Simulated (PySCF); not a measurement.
**Two runs on SiH3ClO**

System: SiH3ClO.
Method of run 1: RKS PBE-D4/def2-TZVPP, density fitting (PySCF 2.14.0).

The geometry comes from this level: PBE0-D4/def2-TZVP. Text and figures count atoms from 1; the logs count them from 0 in places.

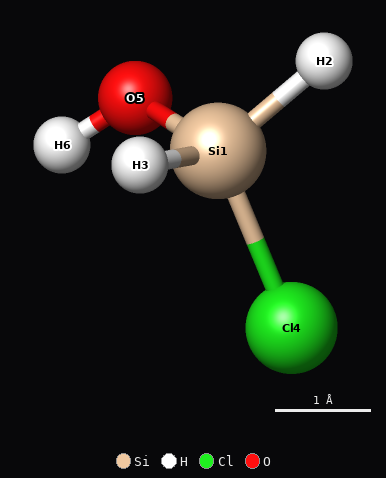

**Figure 1.** The structure (ball-and-stick view, seen at a tilt; atoms are numbered from 1 in the order of the input). Bond lengths as drawn: Cl–Si 2.06 Å, H–O 0.96 Å, H–Si 1.47 to 1.48 Å and O–Si 1.63 Å.

## The input, run 1
```python
import json, numpy as np
from pyscf import gto, scf, dft, mp, cc
EV, BOHR = 27.211386245988, 0.529177210903
mol = gto.M(atom="""
Si -0.969447 -0.122583 0.282725
H -0.725859 -1.449643 -0.311173
H -2.209871 -0.076367 1.090462
Cl -1.233632 1.237670 -1.235095
O 0.354442 0.228146 1.171334
H 0.388790 1.067864 1.632151
""", basis="def2-tzvpp", charge=0, spin=0, max_memory=8670, verbose=0)
def mean_field(mol, dm=None):
    mf = dft.RKS(mol, xc="pbe").density_fit()
    mf.conv_tol = 1e-9; mf.grids.level = 4
    mf.kernel(dm0=dm)
    if not mf.converged: mf = mf.newton().run(mf.mo_coeff, mf.mo_occ)
    assert mf.converged
    return mf
def d4(mol):
    from pyscf.dispersion.dftd4 import DFTD4Dispersion
    real = gto.M(atom=[(mol.atom_pure_symbol(i), mol.atom_coord(i)) for i in range(6)], unit='B', charge=mol.charge, spin=None, basis='def2-svp', verbose=0)
    r = DFTD4Dispersion(real, xc="pbe", atm=True).get_dispersion(grad=True); return r["energy"], r["gradient"]
def energy_and_gradient(mol, dm=None):
    mf = mean_field(mol, dm); e, g = d4(mol)
    return mf, (mf.e_tot + e) * EV, (mf.nuc_grad_method().kernel()[:6] + g) * EV / BOHR
out = {}
mf = mean_field(mol); e = d4(mol)[0]
out.update(energy=(mf.e_tot + e) * EV, converged=True, dispersion=e * EV)
out['s2'] = mf.spin_square()[0]; out['nelec'] = mol.nelec
print(f"Total energy {out['energy']:.6f} eV, <S^2> {out['s2']:.4f}")
json.dump(out, open("out.json", "w"), default=float)
```

Launched with:
```bash
OMP_NUM_THREADS=4 python run.py
```

Hardware: 4 threads of Arm Neoverse V2, 23 GiB of memory available, shared host.

## Output (run 1)
```
Total energy -22489.000188 eV, <S^2> 0.0000
```

The input of run 2 differs as follows (lines with − go, lines with + come):
```diff
-    mf = dft.RKS(mol, xc="pbe").density_fit()
+    mf = dft.RKS(mol, xc="pbe0").density_fit()
-    r = DFTD4Dispersion(real, xc="pbe", atm=True).get_dispersion(grad=True); return r["energy"], r["gradient"]
+    r = DFTD4Dispersion(real, xc="pbe0", atm=True).get_dispersion(grad=True); return r["energy"], r["gradient"]
```

What does this change do to the results?

The total energies belong to different models, so their difference says nothing on which is more stable or more accurate. The functional changes from PBE to PBE0.

## Output (run 2)
```
Total energy -22490.845667 eV, <S^2> 0.0000
```

## The two runs side by side

```tsv
quantity	run 1	run 2
outcome	converged	converged
total energy (hartree)	−826.455513	−826.523333
basis functions	157	157
wall time (shared host)	5.5 s	5.2 s
```
